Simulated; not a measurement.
# K3SF: response at fixed volumes

This session takes K3SF and sets out to find the volume at zero pressure and see how it responds at chosen volumes.

Program: an electronic-structure code. Level of theory: DFT LDA, scalar-relativistic, plane waves, PAW. These are calculated values, not measurements.

## Step 1: The system as given

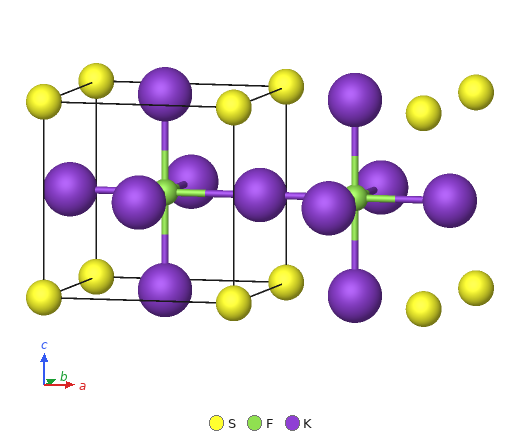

The starting structure, seen slightly off an axis (sulfur yellow, fluorine green, potassium purple). 2×1×1 cells are drawn. Atoms on the faces are drawn again on the opposite ones.

Coordinates:

```xyz
5
Lattice="5.4200 0.0000 0.0000 0.0000 5.4200 0.0000 0.0000 0.0000 5.4200" Properties=species:S:1:pos:R:3 pbc="T T T"
S     0.0000    0.0000    0.0000
F     2.7100    2.7100    2.7100
K     2.7100    2.7100    0.0000
K     2.7100    0.0000    2.7100
K     0.0000    2.7100    2.7100
```

This is a trial structure built by rule; it need not be a known or stable form of this composition.

The cell is the ideal cubic antiperovskite prototype; whether it is the stable structure of this composition wasn't checked.

## Step 2: Coarse point 1 of the search for the rest volume

Contents of input.yaml:

```yaml
crystal:
  lattice:
    - [5.42, 0.0, 0.0]
    - [0.0, 5.42, 0.0]
    - [0.0, 0.0, 5.42]
  atoms:
    - { symbol: S, position: [0.0, 0.0, 0.0] }
    - { symbol: F, position: [0.5, 0.5, 0.5] }
    - { symbol: K, position: [0.5, 0.5, 0.0] }
    - { symbol: K, position: [0.5, 0.0, 0.5] }
    - { symbol: K, position: [0.0, 0.5, 0.5] }
basis:
  ecutwfc: 420
kpoints:
  mp_grid: { grid: [4, 4, 4] }
hamiltonian:
  xc: lda
scf:
  occupations: { method: gaussian, width: 0.05 }
output:
  forces: true
  stress: true
  eigenvalues: true
```

Started as:

```console
$ dft run input.yaml --threads 1 --pin off --max-ram 1228MiB --backend cpu --events-out ev --progress --plain --runs-dir out
```

Standard output, shortened:

```text
[...]
SCF converged after 7 iterations
Free energy (F): -6157.138489 eV
[...]
E sigma→0 (E₀):  -6157.138489 eV
Fermi energy:    3.090931 eV
[...]
--- Forces (eV/Å), atoms counted from 1 ---
  atom   1  S     -0.00000000     0.00000000     0.00000000
  atom   2  F      0.00000000    -0.00000000     0.00000000
  atom   3  K      0.00000000    -0.00000000     0.00000000
  atom   4  K      0.00000000    -0.00000000    -0.00000000
  atom   5  K      0.00000000    -0.00000000     0.00000000
[...]
--- Stress (GPa, compression-positive) ---
       -4.905458       0.000000       0.000000
        0.000000      -4.905458       0.000000
        0.000000       0.000000      -4.905458
  P = ⅓ Tr σ = -4.9055 GPa (-49.055 kbar)
--- Band table (eV; the first three rows and the last of 10) ---
  k-point 0: bands = ["-27.4805", "-27.4153", "-27.4153", "-19.7065", "-11.3288", "-11.3288", "-11.3288", "-11.0918", "-11.0918", "-11.0918", "-10.9969", "-10.9969", "-10.9969", "-7.1764", "-1.5849", "-1.5849", "-1.5849", "2.4020", "2.4020", "2.4020", "3.7778", "6.0093", "6.0093", "7.0490"]
[...]
```

Wall time 5 s (1 thread of Arm Neoverse N1, shared host); peak memory 0.34 GiB.

## Step 3: Seeking zero pressure, try 2

input.yaml: that of step 2 with these lines changed.

```diff
@@ -2,5 +2,5 @@
   lattice:
-    - [5.42, 0.0, 0.0]
-    - [0.0, 5.42, 0.0]
-    - [0.0, 0.0, 5.42]
+    - [5.3451157486, 0.0, 0.0]
+    - [0.0, 5.3451157486, 0.0]
+    - [0.0, 0.0, 5.3451157486]
   atoms:
```

Started as:

```console
$ dft run input.yaml --threads 1 --pin off --max-ram 1228MiB --backend cpu --events-out ev --progress --plain --runs-dir out
```

Standard output, shortened:

```text
[...]
SCF converged after 7 iterations
Free energy (F): -6157.334080 eV
[...]
E sigma→0 (E₀):  -6157.334080 eV
Fermi energy:    3.389370 eV
[...]
--- Forces (eV/Å), atoms counted from 1 ---
  atom   1  S     -0.00000000     0.00000000     0.00000000
  atom   2  F      0.00000000    -0.00000000     0.00000000
  atom   3  K      0.00000000     0.00000000    -0.00000000
  atom   4  K      0.00000000    -0.00000000    -0.00000000
  atom   5  K      0.00000000     0.00000000    -0.00000000
[...]
--- Stress (GPa, compression-positive) ---
       -4.699833      -0.000000       0.000000
        0.000000      -4.699833       0.000000
        0.000000      -0.000000      -4.699833
  P = ⅓ Tr σ = -4.6998 GPa (-46.998 kbar)
--- Band table (eV; the first three rows and the last of 10) ---
  k-point 0: bands = ["-27.1539", "-27.0758", "-27.0758", "-19.5317", "-11.0306", "-11.0306", "-11.0306", "-10.7552", "-10.7552", "-10.7552", "-10.6526", "-10.6526", "-10.6526", "-6.9578", "-1.3724", "-1.3724", "-1.3724", "2.6372", "2.6372", "2.6372", "4.1397", "6.2769", "6.2769", "7.3129"]
[...]
```

Wall time 4.6 s (1 thread of Arm Neoverse N1, shared host); peak memory 0.33 GiB.

## Step 4: Coarse point 3 of the search for the rest volume

input.yaml: that of step 3 with these lines changed.

```diff
@@ -2,5 +2,5 @@
   lattice:
-    - [5.3451157486, 0.0, 0.0]
-    - [0.0, 5.3451157486, 0.0]
-    - [0.0, 0.0, 5.3451157486]
+    - [4.9619659146, 0.0, 0.0]
+    - [0.0, 4.9619659146, 0.0]
+    - [0.0, 0.0, 4.9619659146]
   atoms:
```

Started as:

```console
$ dft run input.yaml --threads 1 --pin off --max-ram 1228MiB --backend cpu --events-out ev --progress --plain --runs-dir out
```

Standard output, shortened:

```text
[...]
SCF converged after 7 iterations
Free energy (F): -6158.006409 eV
[...]
E sigma→0 (E₀):  -6158.006409 eV
Fermi energy:    5.298113 eV
[...]
--- Forces (eV/Å), atoms counted from 1 ---
  atom   1  S     -0.00000000     0.00000000    -0.00000000
  atom   2  F      0.00000000     0.00000000     0.00000000
  atom   3  K      0.00000000    -0.00000000    -0.00000000
  atom   4  K      0.00000000    -0.00000000    -0.00000000
  atom   5  K      0.00000000     0.00000000     0.00000000
[...]
--- Stress (GPa, compression-positive) ---
       -1.529410       0.000000       0.000000
       -0.000000      -1.529410       0.000000
       -0.000000       0.000000      -1.529410
  P = ⅓ Tr σ = -1.5294 GPa (-15.294 kbar)
--- Band table (eV; the first three rows and the last of 10) ---
  k-point 0: bands = ["-25.2618", "-25.0607", "-25.0607", "-18.3787", "-9.3422", "-9.3422", "-9.3422", "-8.7602", "-8.7602", "-8.7602", "-8.6053", "-8.6053", "-8.6053", "-5.6061", "0.0717", "0.0717", "0.0717", "4.1299", "4.1299", "4.1299", "6.4652", "7.8633", "7.8633", "8.8752"]
[...]
```

Wall time 4 s (1 thread of Arm Neoverse N1, shared host); peak memory 0.32 GiB.

## Step 5: Coarse point 4 of the search for the rest volume

input.yaml: that of step 4 with these lines changed.

```diff
@@ -2,5 +2,5 @@
   lattice:
-    - [4.9619659146, 0.0, 0.0]
-    - [0.0, 4.9619659146, 0.0]
-    - [0.0, 0.0, 4.9619659146]
+    - [4.8648958673, 0.0, 0.0]
+    - [0.0, 4.8648958673, 0.0]
+    - [0.0, 0.0, 4.8648958673]
   atoms:
```

Started as:

```console
$ dft run input.yaml --threads 1 --pin off --max-ram 1228MiB --backend cpu --events-out ev --progress --plain --runs-dir out
```

Standard output, shortened:

```text
[...]
SCF converged after 7 iterations
Free energy (F): -6158.037457 eV
[...]
E sigma→0 (E₀):  -6158.037457 eV
Fermi energy:    5.905606 eV
[...]
--- Forces (eV/Å), atoms counted from 1 ---
  atom   1  S     -0.00000000    -0.00000000    -0.00000000
  atom   2  F      0.00000000     0.00000000     0.00000000
  atom   3  K      0.00000000     0.00000000     0.00000000
  atom   4  K      0.00000000    -0.00000000     0.00000000
  atom   5  K      0.00000000     0.00000000     0.00000000
[...]
--- Stress (GPa, compression-positive) ---
        0.212250       0.000000       0.000000
        0.000000       0.212250       0.000000
        0.000000       0.000000       0.212250
  P = ⅓ Tr σ = 0.2123 GPa (2.123 kbar)
--- Band table (eV; the first three rows and the last of 10) ---
  k-point 0: bands = ["-24.7193", "-24.4628", "-24.4628", "-18.0014", "-8.8694", "-8.8694", "-8.8694", "-8.1693", "-8.1693", "-8.1693", "-7.9976", "-7.9976", "-7.9976", "-5.1898", "0.5564", "0.5564", "0.5564", "4.6019", "4.6019", "4.6019", "7.2083", "8.3335", "8.3335", "9.3368"]
[...]
```

It took 3.9 s on 1 thread of Arm Neoverse N1, shared host; peak memory 0.32 GiB.

Symmetry fixes shape and atoms, so only the volume is sought, on a coarse mesh:

```tsv
try	volume (Å³/atom)	pressure (GPa)
1	31.844	-4.91
2	30.542	-4.70
3	24.434	-1.53
4	23.028	0.21
```

## Step 6: Single point at 1.042 V0

Contents of input.yaml:

```yaml
crystal:
  lattice:
    - [4.9321, 0.0, 0.0]
    - [0.0, 4.9321, 0.0]
    - [0.0, 0.0, 4.9321]
  atoms:
    - { symbol: S, position: [0.0, 0.0, 0.0] }
    - { symbol: F, position: [0.5, 0.5, 0.5] }
    - { symbol: K, position: [0.5, 0.5, 0.0] }
    - { symbol: K, position: [0.5, 0.0, 0.5] }
    - { symbol: K, position: [0.0, 0.5, 0.5] }
basis:
  ecutwfc: 420
kpoints:
  mp_grid: { grid: [6, 6, 6] }
hamiltonian:
  xc: lda
scf:
  occupations: { method: gaussian, width: 0.02 }
output:
  forces: true
  stress: true
  eigenvalues: true
```

Started as:

```console
$ dft run input.yaml --threads 1 --pin off --max-ram 1228MiB --backend cpu --events-out ev --progress --plain --runs-dir out
```

Standard output, shortened:

```text
Warning: RAYON_NUM_THREADS=1 ignored (pool sized by the plan → 1); use --threads N
[...]
Pseudopotentials: kind: paw
Pseudopotential: S, paw, valence charge 6, recommended cutoff 420 eV (normal), S.paw
Pseudopotential: F, paw, valence charge 7, recommended cutoff 420 eV (normal), F.paw
Pseudopotential: K, paw, valence charge 9, recommended cutoff 420 eV (normal), K.paw
Functional definition: SPW92
[...]
Crystal: 5 atoms, lattice volume = 119.976 Å³
Basis set: ecut = 420 eV, 2325 PW (Γ)
Bands: 25, of which v1, the nominal top of the filled ones, is band 20 counted from 1 (19 counted from 0)
Symmetry: 48 space group operations
Space group: Pm-3m (ITA 221), of the structure as read, at distance tolerance 4.9e-5 Å
k-points: 20 of 216
[...]
SCF iter   1: F=—  HF=-6158.057720 eV  |F-HF|=—  |Δ(HF+E_count)|=         —  Δρ=9.82e-3  dr2=1.10e-1  ethr=1.77e-3  ⟨swp⟩=7.7  Hψ=2693  notcnv=0
[...]
SCF iter   7: F=-6158.025463 eV  HF=-6158.025463 eV  |F-HF|=1.61e-9  |Δ(HF+E_count)|=   1.33e-7  Δρ=2.85e-6  dr2=1.03e-8  ethr=2.50e-10  ⟨swp⟩=5.3  Hψ=2027  notcnv=0
[...]
SCF converged after 7 iterations
Free energy (F): -6158.025463 eV
[...]
E sigma→0 (E₀):  -6158.025463 eV
Fermi energy:    5.477256 eV
[...]
--- Forces (eV/Å), atoms counted from 1 ---
  atom   1  S     -0.00000000     0.00000000     0.00000000
  atom   2  F      0.00000000     0.00000000    -0.00000000
  atom   3  K      0.00000000    -0.00000000    -0.00000000
  atom   4  K      0.00000000    -0.00000000     0.00000000
  atom   5  K      0.00000000     0.00000000     0.00000000
[...]
--- Stress (GPa, compression-positive) ---
       -1.050035       0.000000       0.000000
        0.000000      -1.050035       0.000000
        0.000000       0.000000      -1.050035
  P = ⅓ Tr σ = -1.0500 GPa (-10.500 kbar)
--- Band table (eV; the first three rows and the last of 20) ---
[... band rows left out ...]
[...]
```

Wall time 7 s (1 thread of Arm Neoverse N1, shared host); peak memory 0.34 GiB.

(Part 1 of 2 ends here.)
